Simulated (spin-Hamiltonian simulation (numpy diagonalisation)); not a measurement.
# Mo⁵⁺: a simulated EPR spectrum

A spin Hamiltonian for Mo⁵⁺, solved numerically at 9.6 GHz and averaged over a powder, gives this EPR spectrum. It is a simulation with set parameters, not a fit to a sample.

Parameters: spin S = 1/2; g⊥ = 1.9632 and g∥ = 1.9116; A⊥(⁹⁵Mo) = 99.0 MHz and A∥(⁹⁵Mo) = 181 MHz; line width 0.8 mT from peak to peak.

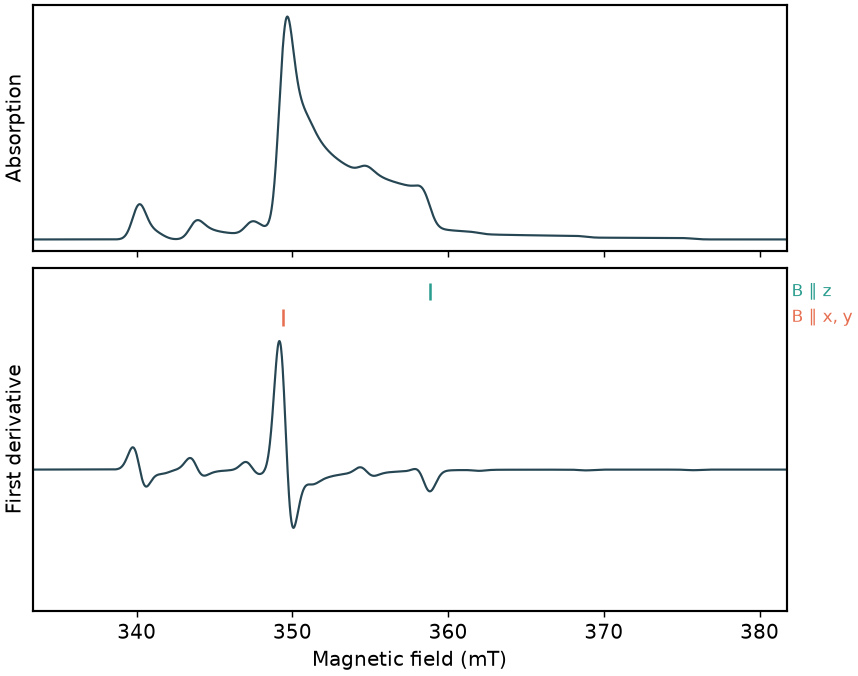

The marks above the curve show where single crystallites absorb with the field along the named axis, hyperfine splitting left out.

## Questions

1. Where does the main signal, that of atoms without a nuclear spin, begin and end, and which g values belong to these fields?

## Answers

1. Apart from the line width, near 349.4 and 358.8 mT. With g = hν/(μ_B B) = 71.448 × ν (GHz) / B (mT) these are g = 1.963 and 1.912.
